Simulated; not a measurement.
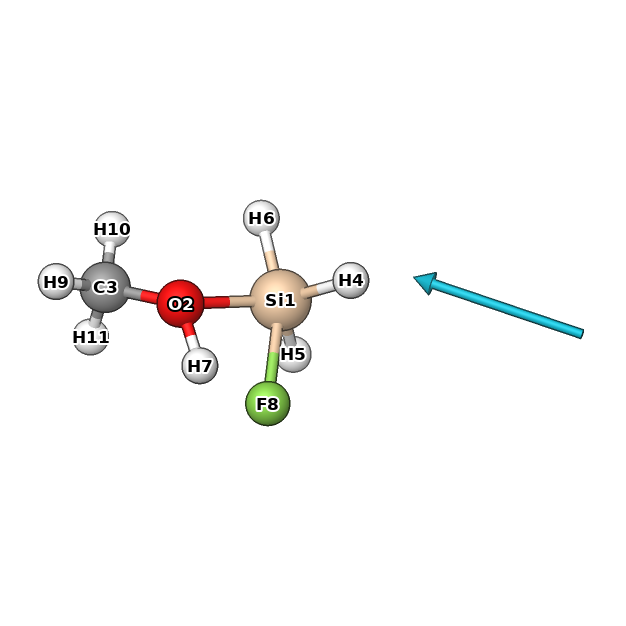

The arrow beside the molecule shows the direction of the dipole moment, from the negative to the positive end (its length means nothing). The computed structure is the end point of a PBE0-D4/def2-TZVP saddle-point search. Level of theory: RKS PBE0-D4/def2-TZVP.

Question: Estimate the dipole moment.

Answer: 3.49 D; it points from the side of H4 to the side of H9 (the outermost atoms at the two ends).

The PBE0-D4/def2-TZVP vibrational analysis behind this (11 atoms in its input) needed 66 s (wall time) on 4 threads (processor not recorded). The program was a development build.
